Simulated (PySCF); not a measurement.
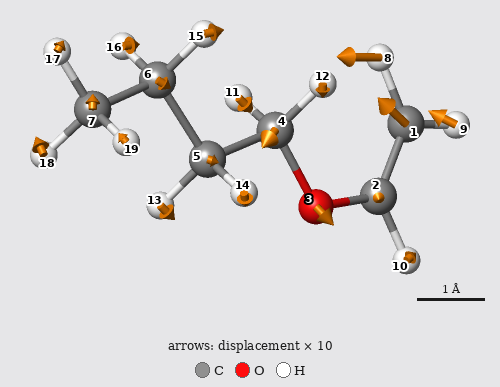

A relaxation of C6H12O. The starting structure is drawn; orange arrows show the displacements, 10 times their true length. The two geometries are superimposed by the best rigid fit.

Style: ball-and-stick. Shown from a free direction.

The start comes from GFN2-xTB. Its atoms were then displaced at random by about 0.01 Å.

Computed with PySCF, PBE0-D3(BJ)/def2-TZVP geometry optimisation, gas phase. 

### Describe the change and its energy.

Over 11 geometry steps the energy falls by 0.146 eV. The largest move after the best rigid fit is that of H8, 0.086 Å. Largest moves by element: H 0.086 Å, C 0.073 Å, O 0.040 Å. Among the contacts that change: C4–C5 1.559 → 1.508 Å, C1–H9 1.050 → 1.081 Å, O3–C4 1.384 → 1.414 Å, C1–H8 1.105 → 1.081 Å. Bond angles that change, for instance: C2–C1–H9 122.3° → 118.6°, C5–C4–H11 107.6° → 110.9°, H8–C1–H9 115.1° → 117.8°. The run took 18 min on 2 threads of Intel(R) Xeon(R) Processor @ 2.50GHz, on a shared host.
